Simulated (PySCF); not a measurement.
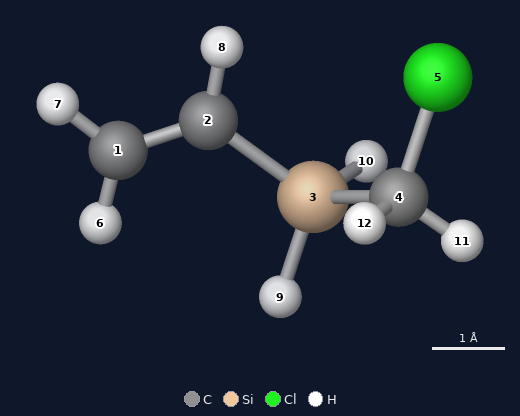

Fig. 1: The structure (ball-and-stick view, seen at a tilt; atoms are numbered from 1 in the order of the input). Bond lengths as drawn: C–C 1.34 Å, C–Cl 1.80 Å, C–H 1.10 Å, C–Si 1.86 to 1.90 Å and H–Si 1.49 to 1.50 Å.

C3H7ClSi: NMR shielding calculation

System: C3H7ClSi, SMILES C=C[SiH2]CCl.
Method: GIAO PBE0/def2-TZVP NMR shielding, non-relativistic, gas phase (PySCF 2.14.0).

The geometry comes from this level: PBE0-D3(BJ)/def2-SVP. Figures and captions count atoms from 1; the log counts them from 0 in places.

**Input**
```
{"job": {"kind": "nmr", "xc": "PBE0", "basis": "def2-TZVP", "pop": true}, "charge": 0, "multiplicity": 1}
C      0.786682     0.310097     2.207819
C      2.029335     0.673283     2.545598
Si     3.373637     1.029769     1.303067
C      4.902808    -0.021699     1.694032
Cl     5.486267     0.384194     3.342339
H      0.481782     0.202860     1.160644
H      0.015281     0.103095     2.958423
H      2.280549     0.761432     3.610684
H      2.884395     0.690024    -0.071298
H      3.795305     2.462665     1.338604
H      5.726818     0.164162     0.989701
H      4.671611    -1.096760     1.677056
```

The first line tells a small driver script what to run in PySCF; the rest is the geometry in Å.

Run as:
```bash
OMP_NUM_THREADS=1 python <driver script> task.json out
```

**The program's output**
```
coarse grid: 10848 points
cycle   1  E = -867.8214317160  dE =  1.890e-01  |g| = 3.349e-01  |ddm| = 2.490e+00
cycle   2  E = -867.8192519447  dE =  2.180e-03  |g| = 3.449e-01  |ddm| = 5.566e-01
cycle   3  E = -867.8501662736  dE = -3.091e-02  |g| = 5.327e-02  |ddm| = 3.043e-01
cycle   4  E = -867.8506073360  dE = -4.411e-04  |g| = 3.375e-02  |ddm| = 5.305e-02
cycle   5  E = -867.8508816097  dE = -2.743e-04  |g| = 7.242e-03  |ddm| = 2.266e-02
cycle   6  E = -867.8508945128  dE = -1.290e-05  |g| = 2.229e-03  |ddm| = 6.229e-03
cycle   7  E = -867.8508955941  dE = -1.081e-06  |g| = 8.377e-04  |ddm| = 1.822e-03
final grid: 94904 points
cycle   8  E = -867.8438806191  dE = -3.030e-05  |g| = 7.161e-03  |ddm| = 3.201e-02
cycle   9  E = -867.8438750262  dE =  5.593e-06  |g| = 8.374e-03  |ddm| = 1.057e-02
cycle  10  E = -867.8438926522  dE = -1.763e-05  |g| = 1.055e-03  |ddm| = 5.880e-03
cycle  11  E = -867.8438928894  dE = -2.371e-07  |g| = 2.782e-04  |ddm| = 8.848e-04
cycle  12  E = -867.8438929083  dE = -1.895e-08  |g| = 9.311e-05  |ddm| = 2.165e-04
cycle  13  E = -867.8438929103  dE = -1.925e-09  |g| = 3.442e-05  |ddm| = 8.182e-05
cycle  14  E = -867.8438929106  dE = -3.067e-10  |g| = 5.936e-06  |ddm| = 2.497e-05
```

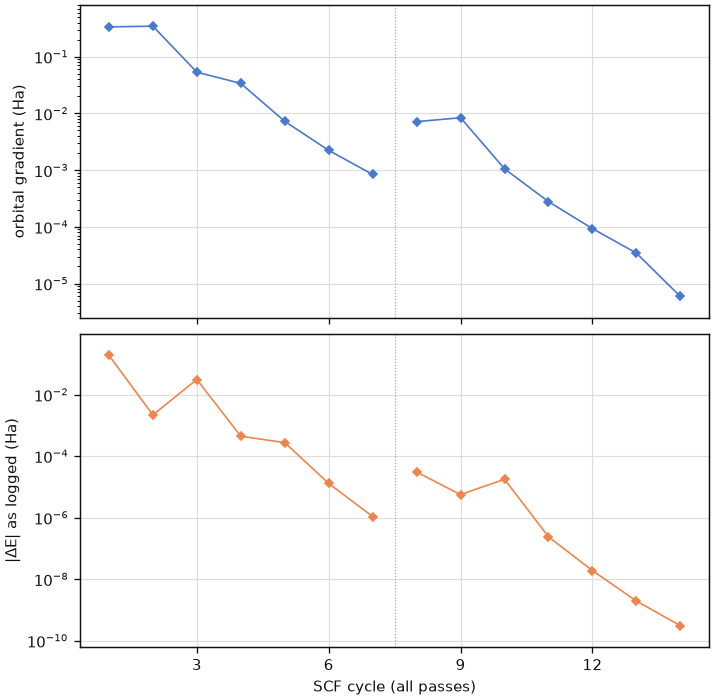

Fig. 2: Convergence of the self-consistent field: orbital gradient and size of the energy change against the SCF cycle. The dotted line marks the change from a coarse to the final integration grid. The first 7 cycles use a coarse grid, the final grid takes over at cycle 8, and the field converges after 14 cycles in all.

```
converged SCF energy = -867.8438929106

GIAO shielding tensors (ppm)
atom      isotropic    diamagn.    paramagn.     s11        s22        s33       span
  0 C       41.951     258.129    -216.178    -85.732     48.359    163.225    248.957
  1 C       48.374     248.423    -200.049    -74.180     35.460    183.843    258.022
  2 Si     369.043     878.136    -509.093    333.696    370.966    402.466     68.770
  3 C      155.332     245.348     -90.017    137.115    139.876    189.003     51.888
  4 Cl     907.832    1139.923    -232.091    784.608    845.470   1093.417    308.809
  5 H       25.087      36.111     -11.024     21.331     24.637     29.294      7.963
  6 H       24.982      31.030      -6.047     21.561     24.477     28.909      7.348
  7 H       24.626      27.658      -3.032     21.030     23.776     29.073      8.043
  8 H       26.798      31.776      -4.978     23.914     25.154     31.325      7.410
  9 H       26.726      29.054      -2.327     23.780     25.484     30.915      7.134
 10 H       28.538      26.378       2.161     22.889     27.444     35.282     12.393
 11 H       28.651      28.497       0.154     23.695     27.188     35.068     11.374
```

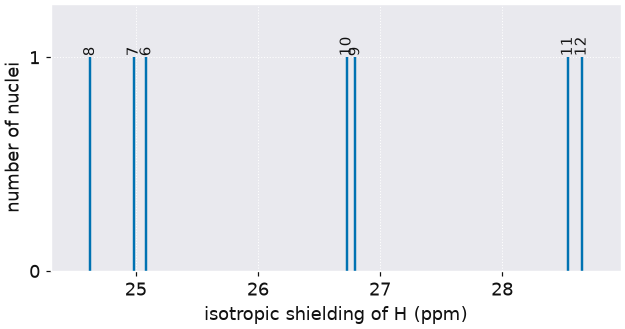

Fig. 3: Isotropic shieldings of the hydrogen nuclei in this fixed geometry, labelled by atom number; shielding grows to the right, so chemical shift grows to the left. The least shielded is H8 (24.6 ppm), the most shielded H12 (28.7 ppm).

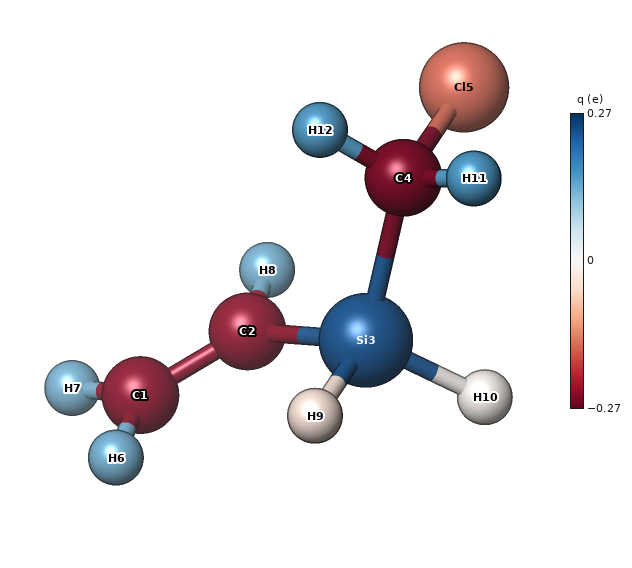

Fig. 4: Mulliken charges, as the colour of each atom (ball-and-stick view, seen at a tilt; atoms are numbered from 1 in the order of the input). By element: C −0.25 to −0.24, Si +0.24, Cl −0.16 and H −0.03 to +0.15 e.

**Key numbers**

```json
{"quantity": "outcome", "value": "converged"}
{"quantity": "total energy", "value": "−867.843893 hartree"}
{"quantity": "HOMO", "value": "−7.87 eV"}
{"quantity": "LUMO", "value": "−0.65 eV"}
{"quantity": "dipole moment", "value": "1.64 D"}
{"quantity": "isotropic shielding, C", "value": "42.0 to 155.3 ppm"}
{"quantity": "isotropic shielding, Si", "value": "369.0 ppm"}
{"quantity": "isotropic shielding, Cl", "value": "907.8 ppm"}
{"quantity": "isotropic shielding, H", "value": "24.6 to 28.7 ppm"}
{"quantity": "hardware", "value": "1 CPU thread, shared host"}
{"quantity": "wall time", "value": "22 s"}
{"quantity": "peak memory", "value": "0.95 GiB"}
```

Hardware used: one thread of Arm Neoverse V2. The machine was shared with other jobs.
